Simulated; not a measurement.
# Charge states of B_i in C

A B interstitial, placed in a void of the lattice (B_i) in C (Fd3̄m), in a supercell of 128 atoms, by PBEsol. Formation energies are given with chemical potentials of the pure elements. Each straight piece belongs to one charge state, whose charge is the slope; dots mark the transition levels.

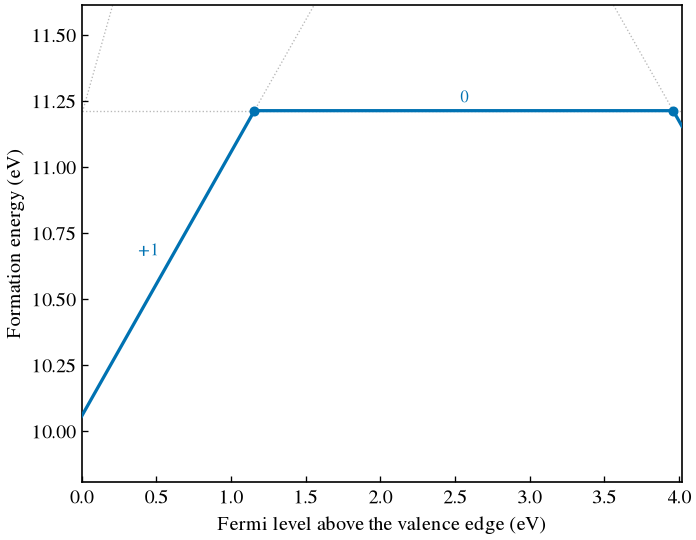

As the Fermi level rises through the gap, the lowest state goes +1 → 0 → −1. The transition levels are ε(+1/0) = 1.16 eV and ε(0/−1) = 3.96 eV, counted from the valence edge. ε(0/−1) lies so close to a band edge that a cell of 128 atoms can't tell it from a shallow level.

Charge states from +2 to −1 were run. Only this site was run; in some charge states another one may be lower. Charged states carry corrections for the periodic images and the potential's zero, of up to 1.74 eV. The gap of 4.02 eV is that of PBEsol, which is as a rule too small; with a hybrid functional levels can move by an eV or more too. B is taken from the pure element. If one of its compounds is more stable under these conditions, the defect costs more, by the same amount in every charge state.

Unless a measurement is named, the values are calculated.

Measured cost of this study's runs, whether or not they are used above, all on 4 threads of Arm Neoverse V1, shared host:

| run | level | formula | atoms | charge | k-mesh | cutoff | runs | wall time |
| --- | --- | --- | --- | --- | --- | --- | --- | --- |
| relaxation of atoms | PBEsol | BC128 | 129 | -1 | 1×1×1 | 420 eV | 1 | 3.9 min |
| relaxation of atoms | PBEsol, spin-polarised | BC128 | 129 | 0 | 1×1×1 | 420 eV | 1 | 9.2 min |
| relaxation of atoms | PBEsol | BC128 | 129 | +1 | 1×1×1 | 420 eV | 1 | 5.4 min |
| relaxation of atoms | PBEsol, spin-polarised | BC128 | 129 | +2 | 1×1×1 | 420 eV | 1 | 12 min |
| relaxation of atoms and bands | PBEsol | C | 2 | 0 | 4×4×4 | 420 eV | 1 | 0.66 s |
| SCF, from a saved state | PBEsol | BC128 | 129 | -1 | 2×2×2 | 420 eV | 1 | 2.3 min |
| SCF, from a saved state | PBEsol, spin-polarised | BC128 | 129 | 0 | 2×2×2 | 420 eV | 3 | 4.1 to 4.2 min each |
| SCF and fields at the nuclei, from a saved state | PBEsol, spin-polarised | BC128 | 129 | 0 | 2×2×2 | 420 eV | 1 | 4.8 min |
| SCF, from a saved state | PBEsol | BC128 | 129 | +1 | 2×2×2 | 420 eV | 1 | 2.2 min |
| SCF and fields at the nuclei, from a saved state | PBEsol, spin-polarised | BC128 | 129 | +2 | 2×2×2 | 420 eV | 1 | 5 min |
| SCF and bands | PBEsol | C | 2 | 0 | 8×8×8 | 420 eV | 1 | 0.69 s |
| place-levels (post-processing) | PBEsol | BC128 | 129 | 0 | – | – | 1 | 0.83 s |

Each time is that of one step. Some steps read the files of earlier runs, which need not all be listed here.
